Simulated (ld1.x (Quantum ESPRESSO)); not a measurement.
# A PAW potential for Yb, from input to tests

Do these settings give a usable potential? It is generated, then checked for transferability, scattering, ghosts and hardness.

Program: ld1.x (Quantum ESPRESSO) 7.5. Reference atom: PBE, scalar-relativistic, spherical and spin-unpolarised. All values are calculated.

## Step 1: Starting point

Typed settings, in words:

* element: ytterbium (Yb, Z = 70)
* type: PAW
* frozen core: [Kr] 4d10
* valence charge: 24
* reference configuration: 4f14 5s2 5p6 5d0 6s2 6p0
* partial waves: 5s (bound): rcut 1.75, rcutus 2.20 bohr; 6s (bound): rcut 1.75, rcutus 2.20 bohr; 5p (bound): rcut 1.95, rcutus 2.20 bohr; 6p (bound, empty): rcut 1.95, rcutus 2.20 bohr; 5d (bound, empty): rcut 2.10, rcutus 2.65 bohr; 5d channel at 4.85 Ry: rcut 2.10, rcutus 2.65 bohr; 4f (bound): rcut 0.80, rcutus 1.05 bohr; 4f channel at 1.65 Ry: rcut 0.80, rcutus 1.05 bohr
* local potential: all-electron potential smoothed inside 0.85 bohr (lloc = -1)
* core correction: Bessel-smoothed model core, default radius (core density twice the valence density)
* augmentation charge: PSQ, inside the norm-conserving radii

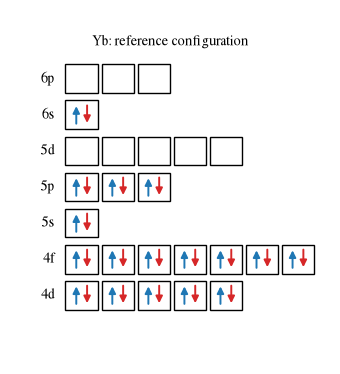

The outer shells as boxes. The arrows follow Hund's rule for the drawing; the calculation itself is spin-unpolarised.

The nodes and maxima of the atom's own shells, from an earlier all-electron run, set the scale for the radii.

All-electron outer shells of the reference configuration (PBE, scalar-relativistic, ld1.x):

```
shell  level (eV)  outermost node (bohr)  outermost maximum (bohr)
   4p     -338.25                   0.26                      0.48
   4d     -177.93                   0.24                      0.49
   5s      -54.92                   0.58                      1.07
   5p      -27.42                   0.62                      1.24
   6s       -3.92                   1.47                      3.28
   4f       -3.01                      –                      0.49
   6p       -1.11                   1.81                      4.66
   5d       -0.67                   0.70                      2.12
```

## Step 2: Generation

Yb.in reads:

```
 &input
   title='Yb', zed=70., rel=1, dft='PBE', iswitch=3,
   config='[Xe] 4f14 5d0 6s2 6p0',
   nld=4, rlderiv=2.90, eminld=-6.0, emaxld=5.0, deld=0.02
 /
 &inputp
   pseudotype=3, lpaw=.true., tm=.true., lloc=-1, rcloc=0.85,
   nlcc=.true., new_core_ps=.true.,
   which_augfun='PSQ', rmatch_augfun_nc=.true.,
   file_pseudopw='Yb.UPF', file_wfcaegen='ae.wfc', file_wfcncgen='nc.wfc', file_beta='beta', file_chi='chi', file_wfcusgen='us.wfc'
 /
8
5S  1  0   2.00   0.00  1.75  2.20  0.0
6S  2  0   2.00   0.00  1.75  2.20  0.0
5P  2  1   6.00   0.00  1.95  2.20  0.0
6P  3  1   0.00   0.00  1.95  2.20  0.0
5D  3  2   0.00   0.00  2.10  2.65  0.0
5D  3  2   0.00   4.85  2.10  2.65  0.0
4F  4  3  14.00   0.00  0.80  1.05  0.0
4F  4  3   0.00   1.65  0.80  1.05  0.0
 &test
   configts(1)='4f14 5s2 5p6 5d0 6s2 6p0'
 /
```

Command:

```sh
$ ld1.x < Yb.in > Yb.out
```

What the program wrote to Yb.out (without the banner and most projector matrices):

```text
     Program LD1 v.7.5
     --------------------------- All-electron run ----------------------------

     Yb
     scalar relativistic calculation

     atomic number is 70.00
     dft =PBE   lsd =0 sic =0 latt =0  beta=0.20 tr2=1.0E-14
     Exchange-correlation= PBE
                           (   1   4   3   4   0   0   0)
     mesh =1269 r(mesh) =  99.63413 a.u. xmin = -7.00 dx = 0.01250
     1 Ry =  13.60569312 eV, c = 137.03599908

     n l     nl                  e(Ry)          e(Ha)          e(eV)
     1 0     1S 1( 2.00)     -4501.4844     -2250.7422    -61245.8154
     2 0     2S 1( 2.00)      -762.6556      -381.3278    -10376.4579
     2 1     2P 1( 6.00)      -672.0889      -336.0445     -9144.2359
     3 0     3S 1( 2.00)      -171.9014       -85.9507     -2338.8370
     3 1     3P 1( 6.00)      -144.6057       -72.3028     -1967.4603
     4 0     4S 1( 2.00)       -33.8182       -16.9091      -460.1197
     4 1     4P 1( 6.00)       -24.8609       -12.4305      -338.2503
     3 2     3D 1(10.00)      -111.3992       -55.6996     -1515.6638
     5 0     5S 1( 2.00)        -4.0368        -2.0184       -54.9231
     5 1     5P 1( 6.00)        -2.0154        -1.0077       -27.4211
     4 2     4D 1(10.00)       -13.0777        -6.5388      -177.9311
     4 3     4F 1(14.00)        -0.2214        -0.1107        -3.0118
     5 2     5D 1( 0.00)        -0.0489        -0.0245        -0.6658
     6 0     6S 1( 2.00)        -0.2880        -0.1440        -3.9184
     6 1     6P 1( 0.00)        -0.0813        -0.0406        -1.1057

     final scf error:  2.3E-15 reached in  38 iterations

     Etot =  -28119.618122 Ry,  -14059.809061 Ha, -382586.894902 eV

     Ekin =   30648.268580 Ry,   15324.134290 Ha,  416990.937057 eV
     Encl =  -69224.606104 Ry,  -34612.303052 Ha, -941848.747218 eV
     Eh   =   11042.278697 Ry,    5521.139348 Ha,  150237.855324 eV
     Exc  =    -585.559294 Ry,    -292.779647 Ha,   -7966.940066 eV

     normalization and overlap integrals

     s(1S/1S) =  1.000000  <r> =   0.0197  <r2> =    0.0005  r(max) =   0.0123
     s(2S/2S) =  1.000000  <r> =   0.0833  <r2> =    0.0082  r(max) =   0.0708
     s(2P/2P) =  1.000000  <r> =   0.0741  <r2> =    0.0067  r(max) =   0.0572
     s(3S/3S) =  1.000000  <r> =   0.2167  <r2> =    0.0537  r(max) =   0.1997
     s(3P/3P) =  1.000000  <r> =   0.2162  <r2> =    0.0542  r(max) =   0.1972
     s(4S/4S) =  1.000000  <r> =   0.4879  <r2> =    0.2688  r(max) =   0.4557
     s(4P/4P) =  1.000000  <r> =   0.5182  <r2> =    0.3057  r(max) =   0.4790
     s(3D/3D) =  1.000000  <r> =   0.1961  <r2> =    0.0451  r(max) =   0.1595
     s(5S/5S) =  1.000000  <r> =   1.2082  <r2> =    1.6466  r(max) =   1.0661
     s(5P/5P) =  1.000000  <r> =   1.4508  <r2> =    2.4071  r(max) =   1.2386
     s(4D/4D) =  1.000000  <r> =   0.5600  <r2> =    0.3644  r(max) =   0.4912
     s(4F/4F) =  1.000001  <r> =   0.7913  <r2> =    0.8865  r(max) =   0.4851
     s(5D/5D) =  1.000000  <r> =   3.9147  <r2> =   20.6167  r(max) =   2.1202
     s(6S/6S) =  1.000000  <r> =   3.9257  <r2> =   17.6385  r(max) =   3.2838
     s(6P/6P) =  1.000000  <r> =   5.8547  <r2> =   39.8916  r(max) =   4.6600

     ------------------------ End of All-electron run ------------------------

     --------------------- Generating PAW atomic setup --------------------

      Generating local potential from pseudized AE potential:
      Matching radius rcloc =   0.8500

      Local pseudo, rcloc= 0.841 Estimated cut-off energy=    35.20 Ry

      Computing core charge for nlcc:

       r > 0.60 : true rho core
      Core charge pseudized with two Bessel functions
      Integrated core pseudo-charge :  26.38
      Wfc-us  5S rcutus= 2.174  Estimated cut-off energy=    11.95 Ry
      Wfc-us  6S rcutus= 2.174  Estimated cut-off energy=    24.34 Ry
      Wfc-us  5P rcutus= 2.174  Estimated cut-off energy=    17.81 Ry
      Wfc-us  6P rcutus= 2.174  Estimated cut-off energy=    32.20 Ry
      Wfc-us  5D rcutus= 2.655  Estimated cut-off energy=    15.87 Ry
      Wfc-us  5D rcutus= 2.655  Estimated cut-off energy=    17.53 Ry
      Wfc-us  4F rcutus= 1.053  Estimated cut-off energy=   142.54 Ry
      Wfc-us  4F rcutus= 1.053  Estimated cut-off energy=   174.15 Ry

     Required augmentation: PSQ   radius:    2.650000

     Q pseudized with Bessel functions
     Expected ecutrho=     866.1982 due to l1=  3   l2=  3

     Estimated PAW energy =-1011.418052 Ryd

     The PAW screened D coefficients
    15.35230    11.68406     0.00000     0.00000     0.00000     0.00000
     0.00000     0.00000
    11.68406     8.01855     0.00000     0.00000     0.00000     0.00000
     0.00000     0.00000
     0.00000     0.00000     2.77808     1.41216     0.00000     0.00000
     0.00000     0.00000
     0.00000     0.00000     1.41216     0.56033     0.00000     0.00000
     0.00000     0.00000
     0.00000     0.00000     0.00000     0.00000     0.07523     0.11203
     0.00000     0.00000
     0.00000     0.00000     0.00000     0.00000     0.11203     0.68391
     0.00000     0.00000
     0.00000     0.00000     0.00000     0.00000     0.00000     0.00000
    -2.52365    -1.25140
     0.00000     0.00000     0.00000     0.00000     0.00000     0.00000
    -1.25140    -0.58582

     The PAW descreened D coefficients (US)
     6.30322     2.22634     0.00000     0.00000     0.00000     0.00000
     0.00000     0.00000
     2.22634    -0.24282     0.00000     0.00000     0.00000     0.00000
     0.00000     0.00000
     0.00000     0.00000     4.51502     0.22044     0.00000     0.00000
     0.00000     0.00000
     0.00000     0.00000     0.22044    -0.59653     0.00000     0.00000
     0.00000     0.00000
     0.00000     0.00000     0.00000     0.00000    -1.79894     1.04644
     0.00000     0.00000
     0.00000     0.00000     0.00000     0.00000     1.04644     5.16215
     0.00000     0.00000
     0.00000     0.00000     0.00000     0.00000     0.00000     0.00000
    21.08471    13.93758
     0.00000     0.00000     0.00000     0.00000     0.00000     0.00000
    13.93758     9.18129

     ------------------- End of pseudopotential generation -------------------

     [... the all-electron block is printed once more ...]


     Computing logarithmic derivative in   2.91618
     Computing logarithmic derivative in   2.91618
     Computing the partial wave expansion
     R is outside the sphere for l=    0 j= 0.00
     R is outside the sphere for l=    0 j= 0.00
     R is outside the sphere for l=    1 j= 0.00
     R is outside the sphere for l=    1 j= 0.00
     R is outside the sphere for l=    2 j= 0.00
     R is outside the sphere for l=    2 j= 0.00
     R is outside the sphere for l=    3 j= 0.00
     R is outside the sphere for l=    3 j= 0.00

     ---------------------- Testing the pseudopotential ----------------------

     Yb
     scalar relativistic calculation

     atomic number is 70.00   valence charge is 24.00
     dft = SLA  PW   PBX  PBC   lsd =0 sic =0 latt =0  beta=0.20 tr2=1.0E-14
     mesh =1269 r(mesh) =  99.63413 xmin = -7.00 dx = 0.01250

     n l     nl             e AE (Ry)        e PS (Ry)    De AE-PS (Ry)
     4 3     4F   1(14.00)       -0.22136       -0.22174        0.00038
     1 0     5S   1( 2.00)       -4.03678       -4.03710        0.00032
     2 1     5P   1( 6.00)       -2.01541       -2.01570        0.00029
     3 2     5D   1( 0.00)       -0.04894       -0.04907        0.00014
     2 0     6S   1( 2.00)       -0.28800       -0.28811        0.00011
     3 1     6P   1( 0.00)       -0.08127       -0.08134        0.00007

     eps = 7.7E-16  iter = 13

     Etot =  -28119.618122 Ry,  -14059.809061 Ha, -382586.894902 eV
     Etotps = -1011.417982 Ry,    -505.708991 Ha,  -13761.042679 eV

     Ekin =     892.299335 Ry,     446.149668 Ha,   12140.350929 eV
     Encl =   -1797.783736 Ry,    -898.891868 Ha,  -24460.093809 eV
     Ehrt =     479.625140 Ry,     239.812570 Ha,    6525.632464 eV
     Ecxc =    -585.558721 Ry,    -292.779360 Ha,   -7966.932263 eV
     (Ecc =    -111.410605 Ry,     -55.705302 Ha,   -1515.818498 eV)

     ---------------------- End of pseudopotential test ----------------------
```

It took 5.3 s on 1 thread of Intel Xeon Platinum 8488C, shared host. (Generation and the later configuration tests together.)

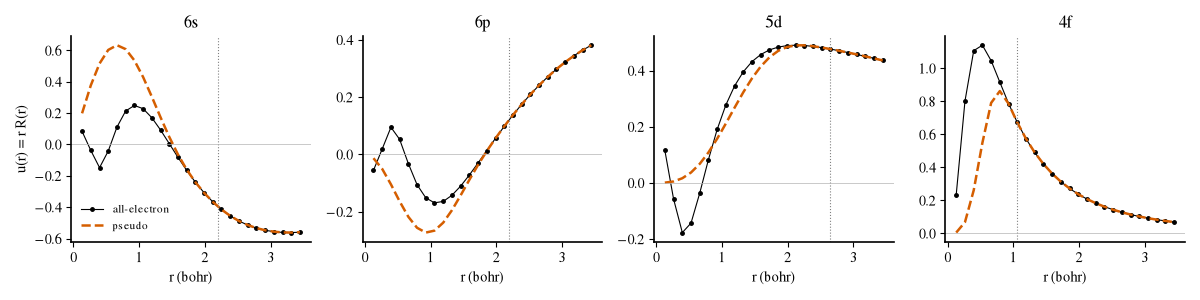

All-electron and pseudo partial waves (6s, 6p, 5d, 4f), with the matching radii dotted. The curves join 26 sampled radii, too few to resolve the innermost nodes.

(Continued in part 2 of 2.)
